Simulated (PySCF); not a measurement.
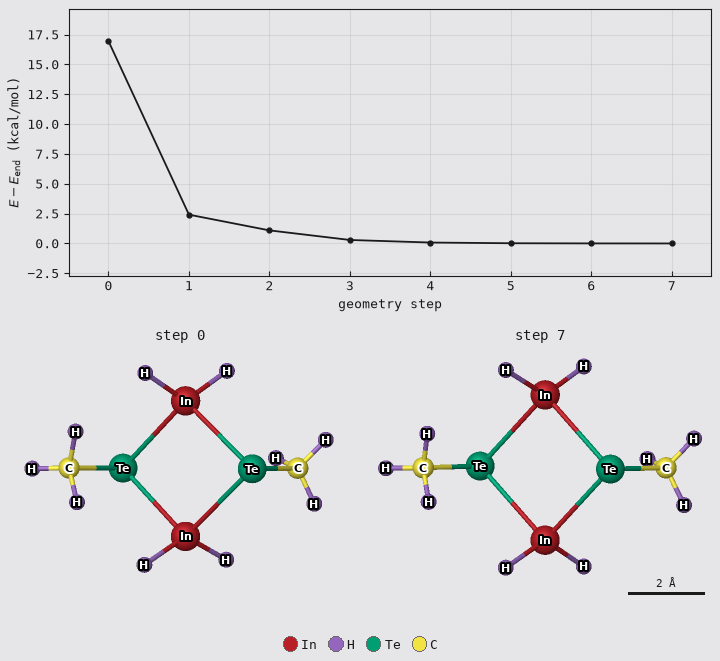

First and last geometry of a relaxation of C$_{2}$H$_{10}$In$_{2}$Te$_{2}$, with the history of the run. A ball-and-stick model, seen face on.

The start comes from GFN2-xTB. Its atoms were then displaced at random by about 0.03 Å.

Theory: PBE0-D3(BJ)/def2-SVP geometry optimisation, gas phase (PySCF). 

> Read the history and describe the run.

It converged. An H atom moves most after the best rigid fit: 0.31 Å. Largest moves by element: H 0.31 Å, Te 0.24 Å, C 0.22 Å, In 0.16 Å. Some distances before and after: H–In 1.617 → 1.726 Å, C–Te 2.257 → 2.170 Å, C–H 1.180 → 1.097 Å, H–In 1.649 → 1.727 Å. Bond angles that change, for instance: In–Te–C 83.5° → 93.9°, In–Te–C 84.7° → 94.3°, C–Te–In 85.9° → 94.7°. After 7 geometry steps the energy has fallen by 17.0 kcal/mol. Cost: 3.4 min on 1 thread of Intel(R) Xeon(R) 6975P-C, on a shared host.
